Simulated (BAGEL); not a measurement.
# BSiH4Cl (SMILES [SiH3]BCl): HF/6-311+G(d,p) (density fitting with qzvpp-jkfit)

What is the electronic atomisation energy of BSiH4Cl at HF/6-311+G** (density fitting with qzvpp-jkfit)? 

Program for the calculation: BAGEL 1.2.2.

12 further runs of the same task are left out: 12 set aside as unsound or not needed.

## 1. Starting point

BSiH4Cl has 7 atoms, charge 0, and is taken as a singlet. As SMILES, `[SiH3]BCl`. The shape is that of a GFN2-xTB optimisation.

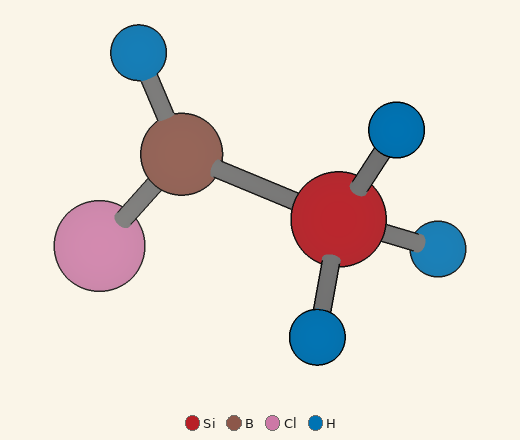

Viewed from a chosen angle; silicon red, boron brown, chlorine pink, hydrogen blue.

## 2. A single-point energy at HF/6-311+G(d,p) (density fitting with qzvpp-jkfit)

Contents of calc.json:

```json
{ "bagel" : [

{
  "title" : "molecule",
  "basis" : "6-311+gss.json",
  "df_basis" : "qzvpp-jkfit",
  "angstrom" : true,
  "geometry" : [
    { "atom" : "Si", "xyz" : [      -0.613170,       0.476560,      -0.272370 ] },
    { "atom" : "B", "xyz" : [       0.860710,      -0.571180,       0.529800 ] },
    { "atom" : "Cl", "xyz" : [       1.555910,      -1.860250,      -0.325120 ] },
    { "atom" : "H", "xyz" : [      -1.798580,      -0.345720,      -0.552330 ] },
    { "atom" : "H", "xyz" : [      -0.238210,       1.089150,      -1.554060 ] },
    { "atom" : "H", "xyz" : [      -1.081290,       1.578010,       0.576980 ] },
    { "atom" : "H", "xyz" : [       1.314620,      -0.366560,       1.597100 ] }
  ]
},

{
  "title" : "hf"
},

{
  "title" : "print",
  "file" : "orbitals.molden",
  "orbitals" : true
}

]}
```

The basis set 6-311+G** is read from a file made from the Basis Set Exchange's data (not shown).

Command:

```console
$ BAGEL_NUM_THREADS=1 BAGEL calc.json > calc.out
```

What it wrote:

```text
* using 1 threads per process

  ===============================================================
  ===============================================================

  *** Geometry ***

  { "atom" : "Si", "xyz" : [     -1.158723,      0.900568,     -0.514705 ] },
  { "atom" : "B", "xyz" : [      1.626506,     -1.079374,      1.001177 ] },
  { "atom" : "Cl", "xyz" : [      2.940244,     -3.515363,     -0.614388 ] },
  { "atom" : "H", "xyz" : [     -3.398824,     -0.653316,     -1.043752 ] },
  { "atom" : "H", "xyz" : [     -0.450152,      2.058195,     -2.936748 ] },
  { "atom" : "H", "xyz" : [     -2.043342,      2.982007,      1.090334 ] },
  { "atom" : "H", "xyz" : [      2.484272,     -0.692698,      3.018082 ] },

  Number of auxiliary basis functions:      403

  Since a DF basis is specified, we compute 2- and 3-index integrals:
    o Being stored without compression. Storage requirement is 0.036 GB

  Number of basis functions:      106
  Number of electrons      :       40

    * METHOD: MOLECULE                             0.24

  *** RHF ***

  === Nuclear Repulsion ===
   119.2285578678

      * DIIS with orbital gradients will be used.

  === RHF iteration (6-311+gss.json) ===
      0       -775.40083353          0.01021599           0.09
      1       -775.46498928          0.00390761           0.08
      2       -775.47310962          0.00124873           0.08
      3       -775.47433519          0.00019446           0.08
      4       -775.47436916          0.00006371           0.09
      5       -775.47437384          0.00001549           0.09
      6       -775.47437412          0.00000368           0.08
      7       -775.47437413          0.00000113           0.08
      8       -775.47437414          0.00000035           0.08
      9       -775.47437414          0.00000010           0.08
     10       -775.47437414          0.00000003           0.08
     11       -775.47437414          0.00000001           0.08
    * SCF iteration converged.

    * Permanent dipole moment:
           (   -0.032804,    -0.121221,    -0.240497) a.u.

    * METHOD: HF                                   1.23

    * METHOD: PRINT                                0.02

  ===============================================================
```

Wall time 1.9 s (1 thread of Intel Xeon Platinum 8488C (Sapphire Rapids), shared host); peak memory 0.12 GiB.

## 3. The B atom at the same level

Contents of job.json:

```json
{ "bagel" : [

{
  "title" : "molecule",
  "basis" : "6-311+gss.json",
  "df_basis" : "qzvpp-jkfit",
  "angstrom" : true,
  "geometry" : [
    { "atom" : "B", "xyz" : [    0.000000,    0.000000,    0.000000 ] }
  ]
},
{ "title" : "uhf", "nopen" : 1 },
{ "title" : "print", "file" : "orbitals.molden", "orbitals" : true }

]}
```

The basis set 6-311+G** is read from a file made from the Basis Set Exchange's data (not shown).

Run the same way, it converges to -24.53035 Eh (log not shown).

## 4. The Cl atom at the same level

Contents of hf.json:

```json
{ "bagel": [

{
  "title": "molecule",
  "basis": "6-311+gss.json",
  "df_basis": "qzvpp-jkfit",
  "angstrom": "true",
  "geometry": [
    { "atom": "Cl", "xyz": [    0.000000,    0.000000,    0.000000 ] }
  ]
},
{ "title": "uhf", "nopen": 1 },
{ "title": "print", "file": "orbitals.molden", "orbitals": "true" }

]}
```

The basis set 6-311+G** is read from a file made from the Basis Set Exchange's data (not shown).

Run the same way, it converges to -459.47424 Eh (log not shown).

## 5. The H atom at the same level

Contents of input.json:

```json
{ "bagel" : [

{
  "title" : "molecule",
  "basis" : "6-311+gss.json",
  "df_basis" : "qzvpp-jkfit",
  "angstrom" : true,
  "geometry" : [
    { "atom" : "H", "xyz" : [    0.000000,    0.000000,    0.000000 ] }
  ]
},
{ "title" : "uhf", "nopen" : 1 },
{ "title" : "print", "file" : "orbitals.molden", "orbitals" : true }

]}
```

The basis set 6-311+G** is read from a file made from the Basis Set Exchange's data (not shown).

Command:

```console
$ BAGEL_NUM_THREADS=1 BAGEL input.json > input.out
```

What it wrote:

```text
* using 1 threads per process

  ===============================================================
  ===============================================================

  *** Geometry ***

  { "atom" : "H", "xyz" : [      0.000000,      0.000000,      0.000000 ] },

  Number of auxiliary basis functions:       18

  Since a DF basis is specified, we compute 2- and 3-index integrals:
    o Being stored without compression. Storage requirement is 0.000 GB

  Number of basis functions:        6
  Number of electrons      :        1

    * METHOD: MOLECULE                             0.01

  *** Open-shell HF ***

  === Nuclear Repulsion ===
     0.0000000000

      * DIIS with orbital gradients will be used.

  === UHF iteration (6-311+gss.json) ===
      0         -0.48635693          0.04520425           0.00
      1         -0.49778162          0.01789122           0.00
      2         -0.49950453          0.00703257           0.00
      3         -0.49980979          0.00004307           0.00
      4         -0.49980981          0.00001287           0.00
      5         -0.49980982          0.00000000           0.00
    * SCF iteration converged.

    * S^2 (UHF) is 0.7500

    * Permanent dipole moment:
           (    0.000000,     0.000000,     0.000000) a.u.

    * METHOD: UHF                                  0.02

    * METHOD: PRINT                                0.00

  ===============================================================
```

Wall time 0.36 s (1 thread of Intel Xeon Platinum 8488C (Sapphire Rapids), shared host); peak memory 0.08 GiB.

## 6. The Si atom

Contents of job.json:

```json
{ "bagel": [

{
  "title": "molecule",
  "basis": "6-311+gss.json",
  "df_basis": "qzvpp-jkfit",
  "angstrom": true,
  "geometry": [
    { "atom": "Si", "xyz": [    0.000000,    0.000000,    0.000000 ] }
  ]
},
{
  "title": "uhf",
  "nopen": 2
},
{
  "title": "print",
  "file": "orbitals.molden",
  "orbitals": true
}

]}
```

The basis set 6-311+G** is read from a file made from the Basis Set Exchange's data (not shown).

Run the same way, it converges to -288.85052 Eh (log not shown).

## 7. What came out

Level: HF/6-311+G** (density fitting with qzvpp-jkfit).

| quantity | value |
| --- | --- |
| molecule: total energy | -775.47437 Eh |
| molecule: dipole moment | 0.69 D |
| molecule: HOMO energy | -11.12 eV |
| molecule: LUMO energy | 0.99 eV |
| molecule: HOMO–LUMO gap | 12.10 eV |
| B atom: total energy | -24.53035 Eh |
| B atom: dipole moment | 0.00 D |
| B atom: ⟨S²⟩ | 0.757 |
| Cl atom: total energy | -459.47424 Eh |
| Cl atom: dipole moment | 0.00 D |
| Cl atom: ⟨S²⟩ | 0.755 |
| H atom: total energy | -0.49981 Eh |
| H atom: dipole moment | 0.00 D |
| H atom: ⟨S²⟩ | 0.750 |
| Si atom: total energy | -288.85052 Eh |
| Si atom: dipole moment | 0.00 D |
| Si atom: ⟨S²⟩ | 2.006 |
| electronic atomisation energy | 16.872 eV |

**Reading.** Taking the molecule apart into free atoms costs 16.87 eV (389 kcal/mol), before zero-point energy and without spin-orbit coupling. Hartree–Fock lacks the correlation of the bonding pairs, which as a rule makes this value much too low; in minimal bases other errors can mask that.
